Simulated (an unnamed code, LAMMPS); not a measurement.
# Amorphous polyacrylonitrile (as short chains C14N4H18) at 360 K (108 atoms): cost and accuracy of settings, part 3 of 3

Aim: see how far forces, energy, pressure and gap of amorphous polyacrylonitrile (as short chains C14N4H18) at 360 K (108 atoms) move when the settings change, and what each change costs. A setting counts as converged where the r.m.s. difference of forces stays under 1 % of the r.m.s. force.

unnamed code; Kohn-Sham DFT, PBE+D4, PAW (set soft_2), plane waves.

The cell: 42 C, 12 N and 54 H. The network of contacts between molecules at the start is that of the classical potential that made the cell. The density was typed from a rule of thumb and may lie off the real one at this temperature. Only the Γ point is sampled, in a cell whose shortest periodic width is 10 Å.

So far. Step 6 (Support functions high): Forces differ from the reference by 6.5 meV/Å r.m.s., 0.67 % of their size, within a tolerance of 1 %; the energy by -3.7 meV/atom and the pressure by -0.036 GPa. It took 4.2 min and 19 cycles; the reference's time can't be set against it, since the two runs asked for unlike analyses. Step 7 (Norm-conserving potentials (1240 eV)): Forces differ from the reference by 10 meV/Å r.m.s., 1.1 % of their size; the pressure by -0.069 GPa.

**10. The reference in detail**

The comparisons rest on this run, so its electronic structure is set out here.

Neighbours are counted within 1.34 Å (H-C), 1.85 Å (C-C), 1.62 Å (C-N).

Length of the force by element and coordination:

```tsv
element	coordination	atoms	mean length of the force (eV/Å)	spread	least	most
C	all	42	1.74	1.02	0.562	5.54
C	2	12	2.15	1.55	0.562	5.54
C	4	30	1.57	0.624	0.594	2.99
H	all	54	0.956	0.441	0.245	1.82
N	all	12	1.98	1.55	0.259	4.76
```

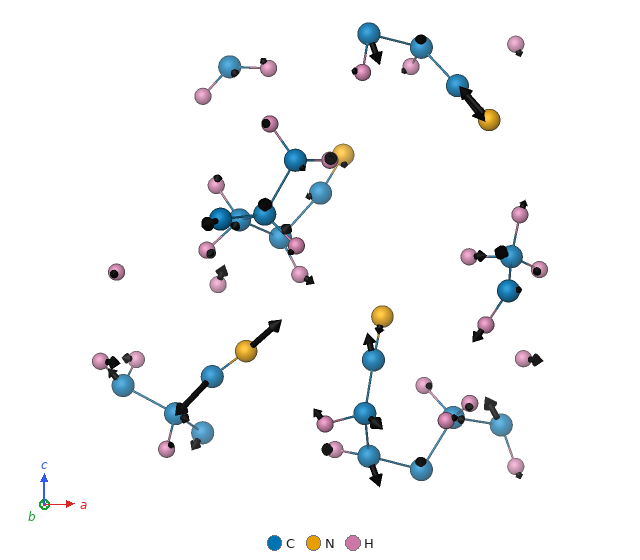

Forces as arrows; the longest in the cell is 5.54 eV/Å. Drawn is a slice 4 Å thick, seen along the normal of the ac plane. Bonds to atoms that aren't drawn are left out.

Intrinsic-atomic-orbital charges by element and coordination:

```tsv
element	coordination	atoms	mean charge (e)	spread	least	most
C	all	42	-0.164	0.227	-0.514	0.182
C	2	12	0.155	0.014	0.128	0.182
C	4	30	-0.292	0.122	-0.514	-0.160
H	all	54	0.188	0.0214	0.154	0.236
N	all	12	-0.269	0.0156	-0.299	-0.232
```

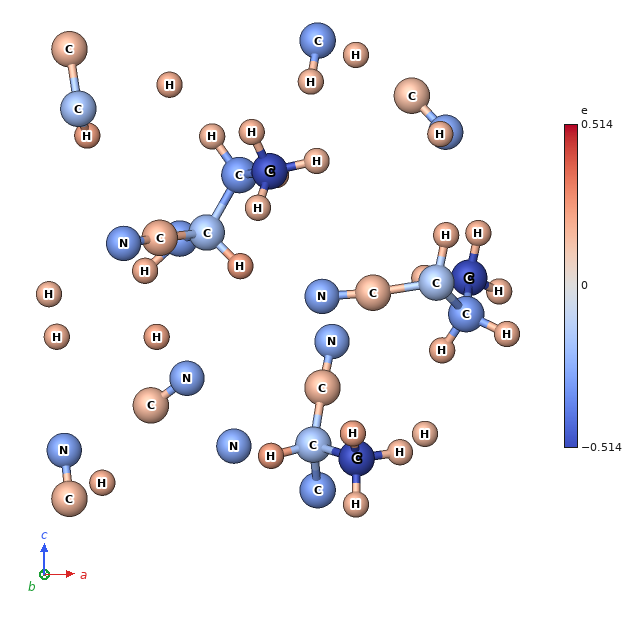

Atoms coloured by intrinsic-atomic-orbital charge. Drawn is a slice 4 Å thick, seen along the normal of the ac plane. Bonds to atoms that aren't drawn are left out.

Density of states as counts of states in windows of 1 eV (from the Fermi level), total and the larger projections:

```tsv
from (eV)	to (eV)	total	C p	N p	H s
-10	-9	11.5	8.0	0.1	2.0
-9	-8	15.4	11.0	0.2	2.5
-8	-7	13.9	10.1	0.4	2.5
-7	-6	26.1	18.1	1.5	5.0
-6	-5	32.8	17.6	5.4	7.0
-5	-4	53.3	22.4	18.9	6.9
-4	-3	42.7	20.8	14.7	5.8
-3	-2	2.2	1.1	0.6	0.5
-2	2	0.0	0.0	0.0	0.0
2	3	5.3	2.1	1.7	0.7
3	4	34.4	14.8	11.6	3.1
4	5	23.4	7.7	4.4	4.4
```

Between -19 and -10 eV lie 84 more states.

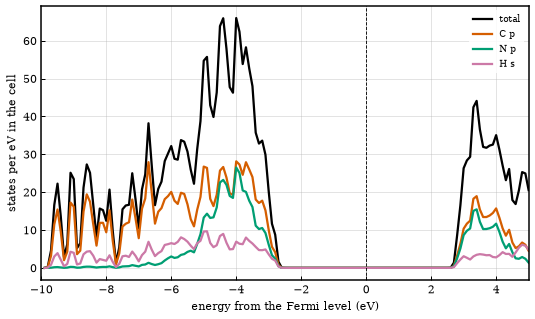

Total and projected density of states, with the broadening of the input.

The levels nearest the highest filled one (over half full), pooled over k-points and spins:

```tsv
level less the highest filled one (eV)	occupation
-0.406	2
-0.360	2
-0.308	2
-0.211	2
-0.188	2
0	2
5.70	0
5.85	0
5.86	0
5.97	0
6.02	0
6.13	0
```

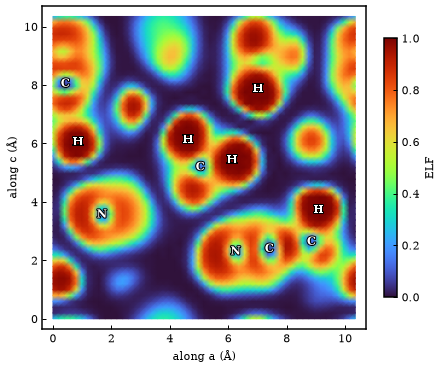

ELF in the ac plane at fractional y = 0.399, with atoms of H and C and N within 0.2 Å of it. It is the smooth field of the valence electrons, not physical close to the nuclei. The map starts off the cell's origin, so that atoms lie inside it.

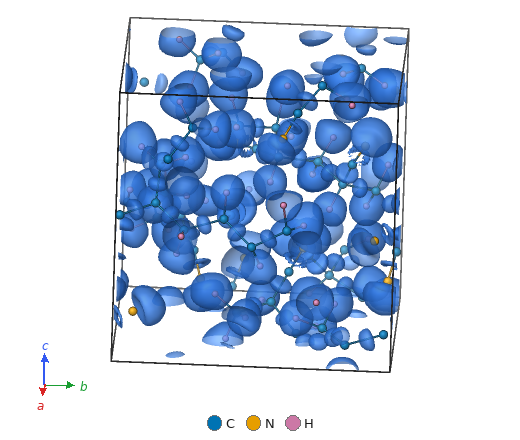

Surface of ELF = 0.85. Bonds to atoms that aren't drawn are left out.

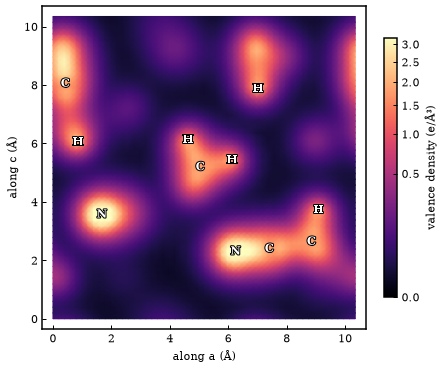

Valence density in the ac plane at fractional y = 0.399, with atoms of H and C and N within 0.2 Å of it. It is the smooth field of the valence electrons, not physical close to the nuclei. The map starts off the cell's origin, so that atoms lie inside it. The colour scale is stretched toward low values.

Mean intrinsic-atomic-orbital charges: C -0.16, H +0.19, N -0.27 e.

**11. Distances and neighbours**

Bonds and neighbours are counted at the geometry of the runs.

Density 1.09 g/cm³, 10.25 Å³ an atom.

Pair distribution functions g(r), in bins of 0.2 Å:

```tsv
r (Å)	total	H-H	H-C	H-N	C-C	C-N	N-N
1.00	2.02	0.00	5.20	0.00	0.00	0.00	0.00
1.20	2.02	0.00	3.48	0.00	0.00	7.74	0.00
1.40	0.56	0.00	0.00	0.00	3.73	0.00	0.00
1.60	0.84	0.44	0.00	0.00	4.82	0.00	0.00
1.80	0.62	2.48	0.00	0.00	0.00	0.00	0.00
2.00	0.65	0.45	1.40	0.00	0.00	0.00	0.00
2.20	1.44	1.16	2.92	0.14	0.00	0.00	0.00
2.40	0.93	1.79	0.36	0.57	1.84	0.00	0.00
2.60	1.43	1.34	1.20	1.90	1.89	1.52	0.00
2.80	0.81	0.84	1.17	1.19	0.07	0.00	0.00
3.00	1.00	1.34	1.05	1.29	0.55	0.18	0.71
3.20	0.90	0.81	0.68	2.01	0.69	1.26	0.00
3.40	1.02	0.79	1.05	1.00	0.44	2.54	1.03
3.60	0.93	0.85	0.83	1.37	0.42	1.90	0.96
3.80	0.94	0.81	0.82	1.08	1.09	1.27	2.12
4.00	0.88	0.66	0.93	0.98	0.82	1.31	0.37
4.20	0.98	0.93	1.00	1.12	0.68	1.25	2.42
4.40	0.98	0.83	0.91	1.25	1.03	1.31	0.93
4.60	1.02	1.14	0.89	0.83	1.27	1.16	0.57
4.80	0.89	0.93	0.87	0.89	0.91	0.87	0.53
5.00	0.99	1.11	0.96	1.05	0.88	0.90	0.97
```

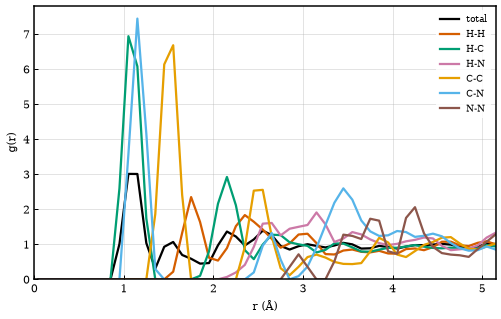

Pair distribution functions, lightly smoothed.

Bonds by pair of elements; cutoffs follow the first minimum of g(r), held within bounds set by covalent radii, and pairs that aren't listed don't count as bonded:

```tsv
pair A-B	cutoff (Å)	bonds	mean length (Å)	spread (Å)	shortest (Å)	B about A	A about B
H-C	1.34	54	1.10	0.027	1.05	1	1.29
C-C	1.85	39	1.51	0.043	1.42	1.86	1.86
C-N	1.62	12	1.16	0.022	1.12	0.286	1
```

How many atoms have how many bonded neighbours:

```tsv
element	mean	1	2	4
C	3.43	0	12	30
H	1	54	0	0
N	1	12	0	0
```

Counting bonds as in the table, 71 % of C atoms have 4, all H atoms have 1 and all N atoms have 1 bonded neighbour.

The surroundings of C4, which bears the longest force, nearest first, numbered as they follow in the input and with coordinates relative to it.

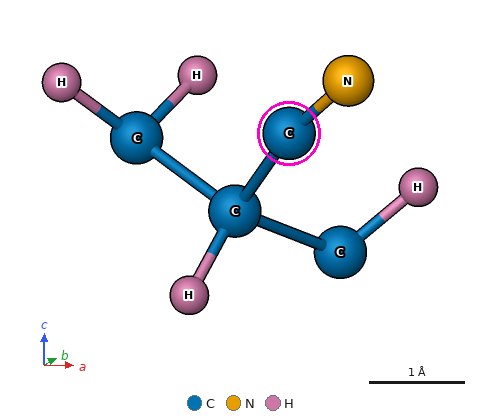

The atoms of the table, within 2.8 Å (arrows a, b, c point along x, y, z); some may hide others; the central atom is ringed.

```tsv
atom	x	y	z	distance (Å)	bonds	intrinsic-atomic-orbital charge (e)	Fx	Fy	Fz (eV/Å)
C4	0.00	0.00	0.00	0.00	2	0.16	-3.11	2.71	-3.69
N5	0.80	-0.44	0.66	1.13	1	-0.27	2.95	-2.04	2.89
C3	-0.84	0.76	-0.97	1.49	4	-0.17	0.70	-0.72	-0.32
H24	-1.11	0.03	-1.78	2.10	1	0.19	0.30	0.35	0.23
C6	-2.09	1.26	-0.32	2.46	4	-0.26	-0.91	0.34	1.04
C2	-0.09	2.04	-1.55	2.56	4	-0.30	-0.73	-0.71	-1.03
H22	0.68	2.32	-0.87	2.57	1	0.19	0.53	0.35	0.66
H26	-1.71	2.14	0.24	2.75	1	0.17	-0.98	-0.57	0.18
H25	-2.69	0.55	0.34	2.77	1	0.17	1.54	0.73	-0.23
```

The column of bonds counts only the pairs H-C within 1.34 Å, C-C within 1.85 Å, C-N within 1.62 Å; other neighbours, such as metal atoms beside each other in a compound, aren't counted, and periodic images can show an atom twice.

**12. Summary of results**

| Item | Value |
| --- | --- |
| free energy per atom | -148.2027 eV/atom |
| pressure | 1.227 GPa |
| r.m.s. force component | 0.9715 eV/Å |
| gap (highest filled to lowest empty level) | 5.701 eV |
| wall time of the 5 DFT runs | 7.1 min |

In words: No finished run tests a higher cutoff or a denser k-mesh on its own, so convergence there is open. Of the numerical variants, support functions high (0.67 %) stays within 1 % of the reference. Among the changes of functional, dispersion, potentials or spin set against this reference, functional PBE0+D4 moves the forces most, by 428 meV/Å r.m.s. (44 %). At 108 atoms the run with support functions high takes roughly 22 times the time of plane waves (whose run also made extra analyses, so the like-for-like ratio is larger), in 19 SCF cycles against 10. Differences between support functions and plane waves include what basis error the plane-wave run still has. The gap changes by +2.26 eV with PBE0 (besides, the parameters of the dispersion term change with the functional).

The highest filled and lowest empty levels differ by 5.70 eV (at Γ alone); a semilocal functional tends to put such gaps too low. In a disordered cell it changes from sample to sample, and tail or defect levels can set it. Counting bonds as in the table, 71 % of C atoms have 4, all H atoms have 1 and all N atoms have 1 bonded neighbour.

Caveats: The force components of 0.97 eV/Å r.m.s. come partly from thermal motion and partly from the difference between the classical potential and DFT, above all in bond lengths inside molecules. The pressure of a single frame lacks the kinetic term.

Wall times in the study that this comes from, which may hold more runs than are used here (H9C7N2, 108 atoms), on shared hosts:

| program | run | level | k-mesh | cutoff | hardware | wall time |
| --- | --- | --- | --- | --- | --- | --- |
| unnamed code | SCF and DOS | PBE+D4 | 1×1×1 | 420 eV | 4 threads of Arm Neoverse V2 | 11 s |
| unnamed code | SCF and DOS | revPBE+D4 | 1×1×1 | 420 eV | 4 threads of Arm Neoverse V2 | 11 s |
| unnamed code | SCF and DOS | PBE0+D4 | 1×1×1 | 420 eV | 4 threads of Arm Neoverse V2 | 1.8 min |
| unnamed code | SCF and DOS | PBE+D4, high-accuracy support functions | 1×1×1 | 420 eV | 4 threads of Arm Neoverse V2 | 4.2 min |
| unnamed code | SCF and DOS | PBE+D4 | 1×1×1 | 1240 eV | 4 threads of Arm Neoverse V2 | 46 s |
| unnamed code | SCF (ended with an error) | PBE+D4, medium-accuracy support functions | 1×1×1 | – | 4 threads of Arm Neoverse V2 | 3.2 s |

[Logs are printed without paths, hosts, clocks, repeated set-up lines and the standing remarks that a program may print on its own settings, such as how far it seeks lower states.]

[Hosts, paths, dates, database ids (printed as entryN), source tags and the programs' standing remarks are cut or masked in the printed files.]
